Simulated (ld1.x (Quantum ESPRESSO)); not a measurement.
Mo: pseudopotential generation

- system: molybdenum (Mo, Z = 42), core [Ar] 3d10, reference valence 4s2 4p6 4d5 5s1 5p0, valence charge 14.
- method: ultrasoft potential, PBE, scalar-relativistic, made with ld1.x (Quantum ESPRESSO) 7.5

**The input**
```
 &input
   title='Mo', zed=42., rel=1, dft='PBE', iswitch=3,
   config='[Kr] 4d5 5s1 5p0',
   nld=3, rlderiv=2.55, eminld=-7.0, emaxld=5.0, deld=0.02
 /
 &inputp
   pseudotype=3, tm=.true., lloc=-2, rcloc=1.90,
   nlcc=.true., rcore=0.85,
   file_pseudopw='Mo.UPF', file_wfcaegen='ae.wfc', file_wfcncgen='nc.wfc', file_beta='beta', file_chi='chi', file_wfcusgen='us.wfc'
 /
6
4S  1  0   2.00   0.00  1.70  2.25  0.0
5S  2  0   1.00   0.00  1.70  2.25  0.0
4P  2  1   6.00   0.00  2.10  2.35  0.0
5P  3  1   0.00   0.00  2.10  2.35  0.0
4D  3  2   5.00   0.00  1.40  1.85  0.0
4D  3  2   0.00  -0.05  1.40  1.85  0.0
 &test
   configts(1)='4s2 4p6 4d5 5s1 5p0'
 /
```

Run as:
```bash
ld1.x < Mo.in > Mo.out
```

**Log**
```
     Program LD1 v.7.5
     --------------------------- All-electron run ----------------------------

     Mo
     scalar relativistic calculation

     atomic number is 42.00
     dft =PBE   lsd =0 sic =0 latt =0  beta=0.20 tr2=1.0E-14
     Exchange-correlation= PBE
                           (   1   4   3   4   0   0   0)
     mesh =1229 r(mesh) = 100.71859 a.u. xmin = -7.00 dx = 0.01250
     1 Ry =  13.60569312 eV, c = 137.03599908

     n l     nl                  e(Ry)          e(Ha)          e(eV)
     1 0     1S 1( 2.00)     -1456.9408      -728.4704    -19822.6900
     2 0     2S 1( 2.00)      -205.7692      -102.8846     -2799.6323
     2 1     2P 1( 6.00)      -183.9502       -91.9751     -2502.7696
     3 0     3S 1( 2.00)       -35.0245       -17.5123      -476.5332
     3 1     3P 1( 6.00)       -27.8740       -13.9370      -379.2445
     4 0     4S 1( 2.00)        -4.7294        -2.3647       -64.3466
     4 1     4P 1( 6.00)        -2.8286        -1.4143       -38.4852
     3 2     3D 1(10.00)       -16.2417        -8.1208      -220.9794
     4 2     4D 1( 5.00)        -0.2758        -0.1379        -3.7528
     5 0     5S 1( 1.00)        -0.3003        -0.1502        -4.0863
     5 1     5P 1( 0.00)        -0.0767        -0.0383        -1.0434

     final scf error:  3.0E-18 reached in  30 iterations

     Etot =   -8097.243804 Ry,   -4048.621902 Ha, -110168.614337 eV

     Ekin =    8348.961097 Ry,    4174.480548 Ha,  113593.402581 eV
     Encl =  -19514.479581 Ry,   -9757.239791 Ha, -265508.020635 eV
     Eh   =    3315.195666 Ry,    1657.597833 Ha,   45105.534870 eV
     Exc  =    -246.920985 Ry,    -123.460493 Ha,   -3359.531153 eV

     normalization and overlap integrals

     s(1S/1S) =  1.000000  <r> =   0.0352  <r2> =    0.0017  r(max) =   0.0229
     s(2S/2S) =  1.000000  <r> =   0.1537  <r2> =    0.0279  r(max) =   0.1303
     s(2P/2P) =  1.000000  <r> =   0.1340  <r2> =    0.0219  r(max) =   0.1041
     s(3S/3S) =  1.000000  <r> =   0.4289  <r2> =    0.2107  r(max) =   0.3819
     s(3P/3P) =  1.000000  <r> =   0.4306  <r2> =    0.2158  r(max) =   0.3771
     s(4S/4S) =  1.000000  <r> =   1.1075  <r2> =    1.3914  r(max) =   0.9874
     s(4P/4P) =  1.000000  <r> =   1.2378  <r2> =    1.7597  r(max) =   1.0777
     s(3D/3D) =  1.000000  <r> =   0.4153  <r2> =    0.2074  r(max) =   0.3246
     s(4D/4D) =  1.000000  <r> =   1.9997  <r2> =    5.0758  r(max) =   1.3838
     s(5S/5S) =  1.000000  <r> =   3.5954  <r2> =   14.9208  r(max) =   2.9295
     s(5P/5P) =  1.000000  <r> =   5.3883  <r2> =   34.4647  r(max) =   4.1055

     ------------------------ End of All-electron run ------------------------

     --------------------- Generating US pseudopotential ---------------------

      Generating local potential from pseudized AE potential:
      Matching radius rcloc =   1.9000
      Enforcing V''(0)=0 (lloc=-2)

      Local pseudo, rcloc= 1.891 Estimated cut-off energy=     9.05 Ry

      Computing core charge for nlcc:

       r > 0.86 : true rho core
       r < 0.86 : rho core = a sin(br)/r    a=   9.56  b=   3.22

      Integrated core pseudo-charge :   3.10

      Wfc   4S  rcut= 1.711  Using Troullier-Martins method
      Wfc-us  4S rcutus= 2.253  Estimated cut-off energy=    11.42 Ry

      Wfc   5S  rcut= 1.711  Using Troullier-Martins method
      Wfc-us  5S rcutus= 2.253  Estimated cut-off energy=    23.34 Ry

      Wfc   4P  rcut= 2.090  Using Troullier-Martins method
      Wfc-us  4P rcutus= 2.369  Estimated cut-off energy=    15.64 Ry

      Wfc   5P  rcut= 2.090  Using Troullier-Martins method
      Wfc-us  5P rcutus= 2.369  Estimated cut-off energy=    29.40 Ry

      Wfc   4D  rcut= 1.401  Using Troullier-Martins method
      Wfc-us  4D rcutus= 1.845  Estimated cut-off energy=    33.43 Ry

      Wfc   4D  rcut= 1.401  Using Troullier-Martins method
      Wfc-us  4D rcutus= 1.845  Estimated cut-off energy=    34.12 Ry

       Warning: n=1, l=0 expected 0 nodes, found 1
       Setting wfc to zero for this iteration
       (This warning will only be printed once per wavefunction)

       Warning: n=2, l=1 expected 0 nodes, found 1
       Setting wfc to zero for this iteration
       (This warning will only be printed once per wavefunction)

       Zero norm: self consistency problem; state:  2 (l=  1, j=0.0)

     ------------------- End of pseudopotential generation -------------------

     --------------------------- All-electron run ----------------------------

     Mo
     scalar relativistic calculation

     atomic number is 42.00
     dft =PBE   lsd =0 sic =0 latt =0  beta=0.20 tr2=1.0E-14
     Exchange-correlation= PBE
                           (   1   4   3   4   0   0   0)
     mesh =1229 r(mesh) = 100.71859 a.u. xmin = -7.00 dx = 0.01250
     1 Ry =  13.60569312 eV, c = 137.03599908

     n l     nl                  e(Ry)          e(Ha)          e(eV)
     1 0     1S 1( 2.00)     -1456.9408      -728.4704    -19822.6900
     2 0     2S 1( 2.00)      -205.7692      -102.8846     -2799.6323
     2 1     2P 1( 6.00)      -183.9502       -91.9751     -2502.7696
     3 0     3S 1( 2.00)       -35.0245       -17.5123      -476.5332
     3 1     3P 1( 6.00)       -27.8740       -13.9370      -379.2445
     4 0     4S 1( 2.00)        -4.7294        -2.3647       -64.3466
     4 1     4P 1( 6.00)        -2.8286        -1.4143       -38.4852
     3 2     3D 1(10.00)       -16.2417        -8.1208      -220.9794
     4 2     4D 1( 5.00)        -0.2758        -0.1379        -3.7528
     5 0     5S 1( 1.00)        -0.3003        -0.1502        -4.0863
     5 1     5P 1( 0.00)        -0.0767        -0.0383        -1.0434

     final scf error:  3.0E-18 reached in  30 iterations

     Etot =   -8097.243804 Ry,   -4048.621902 Ha, -110168.614337 eV

     Ekin =    8348.961097 Ry,    4174.480548 Ha,  113593.402581 eV
     Encl =  -19514.479581 Ry,   -9757.239791 Ha, -265508.020635 eV
     Eh   =    3315.195666 Ry,    1657.597833 Ha,   45105.534870 eV
     Exc  =    -246.920985 Ry,    -123.460493 Ha,   -3359.531153 eV

     normalization and overlap integrals

     s(1S/1S) =  1.000000  <r> =   0.0352  <r2> =    0.0017  r(max) =   0.0229
     s(2S/2S) =  1.000000  <r> =   0.1537  <r2> =    0.0279  r(max) =   0.1303
     s(2P/2P) =  1.000000  <r> =   0.1340  <r2> =    0.0219  r(max) =   0.1041
     s(3S/3S) =  1.000000  <r> =   0.4289  <r2> =    0.2107  r(max) =   0.3819
     s(3P/3P) =  1.000000  <r> =   0.4306  <r2> =    0.2158  r(max) =   0.3771
     s(4S/4S) =  1.000000  <r> =   1.1075  <r2> =    1.3914  r(max) =   0.9874
     s(4P/4P) =  1.000000  <r> =   1.2378  <r2> =    1.7597  r(max) =   1.0777
     s(3D/3D) =  1.000000  <r> =   0.4153  <r2> =    0.2074  r(max) =   0.3246
     s(4D/4D) =  1.000000  <r> =   1.9997  <r2> =    5.0758  r(max) =   1.3838
     s(5S/5S) =  1.000000  <r> =   3.5954  <r2> =   14.9208  r(max) =   2.9295
     s(5P/5P) =  1.000000  <r> =   5.3883  <r2> =   34.4647  r(max) =   4.1055

     ------------------------ End of All-electron run ------------------------

     Computing logarithmic derivative in   2.53730
       Zero norm: self consistency problem; state:  1 (l=  0, j=0.0)
       Zero norm: self consistency problem; state:  2 (l=  1, j=0.0)
       Zero norm: self consistency problem; state:  1 (l=  0, j=0.0)
       Zero norm: self consistency problem; state:  2 (l=  1, j=0.0)
       Zero norm: self consistency problem; state:  1 (l=  0, j=0.0)
       Zero norm: self consistency problem; state:  2 (l=  1, j=0.0)

       Warning: n=3, l=2 expected 0 nodes, found 1
       Setting wfc to zero for this iteration
       (This warning will only be printed once per wavefunction)

       Zero norm: self consistency problem; state:  3 (l=  2, j=0.0)

 %%%%%%%%%%%%%%%%%%%%%%%%%%%%%%%%%%%%%%%%%%%%%%%%%%%%%%%%%%%%%%%%%%%%%%%%%%%%%%
     Error in routine chargeps (1):
     negative rho
 %%%%%%%%%%%%%%%%%%%%%%%%%%%%%%%%%%%%%%%%%%%%%%%%%%%%%%%%%%%%%%%%%%%%%%%%%%%%%%

     stopping ...
```

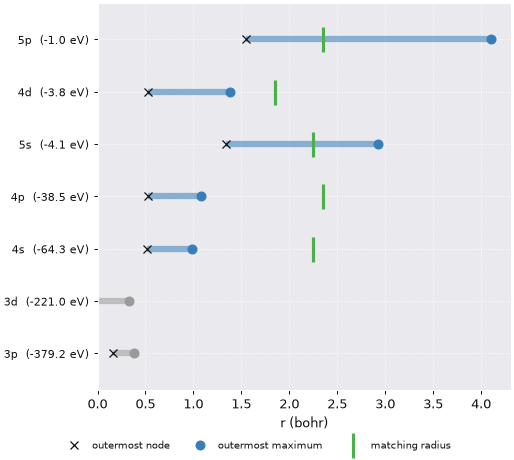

*Outer shells of the all-electron reference atom: each bar runs from the outermost node (or the nucleus) to the outermost maximum of u(r); the tick is the radius chosen for the pseudo-wave. Shells without a tick have no pseudo-wave of their own. Levels, nodes and maxima are from ld1.x, scalar-relativistic.*

- Radii against the shells: 4s: 2.25 bohr, outside the maximum; 4p: 2.35 bohr, outside the maximum; 5s: 2.25 bohr, between node and maximum; 4d: 1.85 bohr, outside the maximum; 5p: 2.35 bohr, between node and maximum.

**What the run reported**

| quantity | value |
| --- | --- |
| outcome | ended with an error |
| hardware | 1 CPU thread, shared host |

**Diagnosis**

The generator stopped with the message “chargeps: negative rho”. In words: the spherical valence density built from the smooth waves and the augmentation charge turned negative at some radius.

Timing: the run behind this lasted 0.5 s of wall time on one thread (processor not recorded).
